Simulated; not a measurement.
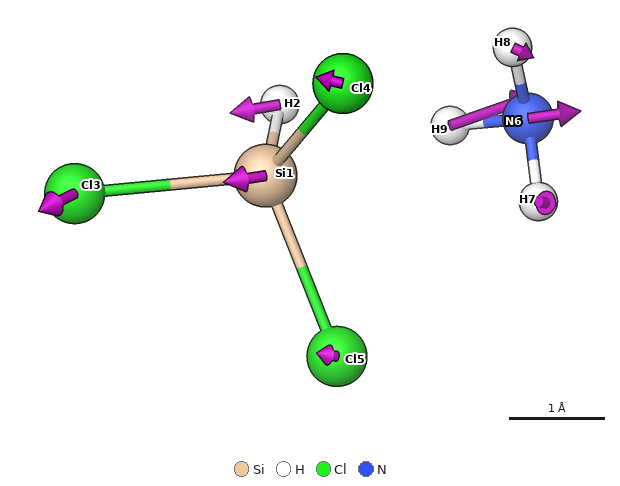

This is a relaxation of SiNH4Cl3. The starting structure is drawn; purple arrows show the displacements, 2 times their true length. The two geometries are superimposed by the best rigid fit.

A ball-and-stick model, seen at a tilt.

The run was meant to prepare an end point of a later path (reaction) calculation, from a guessed geometry; whether the relaxed structure still is that end point isn't judged here.

Level of theory: RKS PBE0-D4/def2-SVP.

Input file:
```yaml
crystal:
  periodic: [false, false, false]
  atoms:
    - { symbol: Si, position_ang: [0.164816, 0.028385, -0.090054] }
    - { symbol: H, position_ang: [0.144271, -0.010662, 1.373575] }
    - { symbol: Cl, position_ang: [2.129536, 0.075945, -0.676832] }
    - { symbol: Cl, position_ang: [-0.730979, 1.705881, -0.85406] }
    - { symbol: Cl, position_ang: [-0.654412, -1.657318, -0.922586] }
    - { symbol: "N", position_ang: [-2.475911, -0.067101, 1.399812] }
    - { symbol: H, position_ang: [-2.661069, -0.537763, 0.520272] }
    - { symbol: H, position_ang: [-2.333967, 0.922376, 1.224296] }
    - { symbol: H, position_ang: [-1.614186, -0.459743, 1.811577] }
basis:
  gaussian: { orbitals: def2-SVP }
hamiltonian:
  xc: pbe0
  dispersion: d4
relax:
  f_tol: 0.03
  max_steps: 50
```

Launched with:
```bash
dft run input.yaml --threads 2 --pin off --max-ram 3072MiB --backend cpu --events-out ev --progress --plain --runs-dir out
```

> Which element moves most?

Hydrogen: up to 0.51 Å, against 0.29 Å for nitrogen.

> What did the optimiser do to the structure, and how much energy did it gain?

Over 5 accepted moves (6 points after the start) the energy falls by 14.6 kJ/mol. The largest force component goes from 0.9 to 0.022 eV/Å. The line search rejected the trial step at point 3 of the run, counted from 0. H9 moves most after the best rigid fit: 0.51 Å. Largest moves by element: H 0.51 Å, N 0.29 Å, Cl 0.28 Å, Si 0.24 Å. Some distances before and after: N6–H9 1.033 → 1.018 Å, Si1–H2 1.464 → 1.476 Å, Si1–Cl3 2.051 → 2.044 Å. Bond angles that change, for instance: H7–N6–H8 109.1° → 106.8°, H2–Si1–Cl4 112.8° → 110.7°.

The PBE0-D4/def2-SVP relaxation behind this (9 atoms in its input) took 23 s on 2 threads of Arm Neoverse V1, with a peak memory of 0.24 GiB. The host was shared, and the program was a development build.
